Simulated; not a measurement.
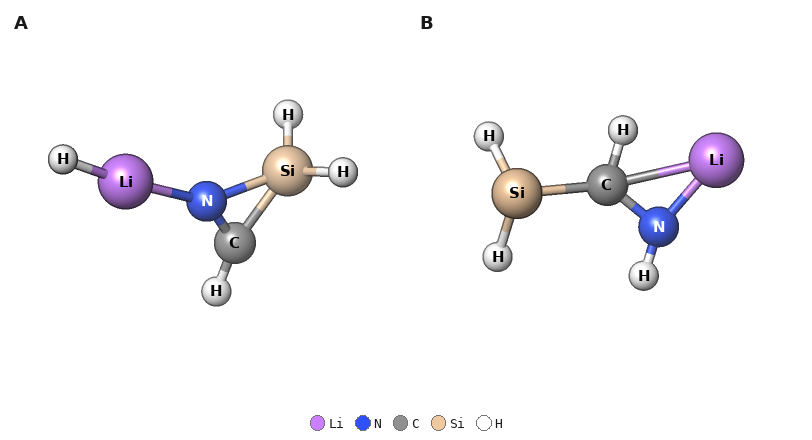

2 stationary structures of one formula. Geometries: PBE0-D4/def2-TZVP. Electronic energies: ωB97M-V/def2-TZVPP, without zero-point energy. No frequency run is at hand to confirm each as a minimum. Each is one conformer, not always the lowest.

**Which structure is the most stable?**

B is lowest (C1); A lies 91.2 kJ/mol above it (Cs).

Give E(B) − E(A) in kJ/mol at these levels too: ωB97M-V/def2-TZVPP; PBE-D4/def2-TZVPP; PBE0-D4/def2-TZVP; r2SCAN-D4/def2-TZVPP; RHF-CCSD(T) (frozen core)/def2-TZVPP; B3LYP-D4/def2-TZVPP; PBE0-D4/def2-TZVPP.

| level | E(B) − E(A) (kJ/mol) |
| --- | --- |
| ωB97M-V/def2-TZVPP | −91.2 |
| PBE-D4/def2-TZVPP | −128.7 |
| PBE0-D4/def2-TZVP | −117.5 |
| r2SCAN-D4/def2-TZVPP | −126.3 |
| RHF-CCSD(T) (frozen core)/def2-TZVPP | −99.4 |
| B3LYP-D4/def2-TZVPP | −110.3 |
| PBE0-D4/def2-TZVPP | −119.5 |

Run times: 14 timed runs behind this (inputs of 8 atoms) took 2.1 to 45 s of wall time each (median 3.6 s), on 2 threads of Intel Xeon 6975P-C. The hosts were shared, so the times are rough. The program was a development build.
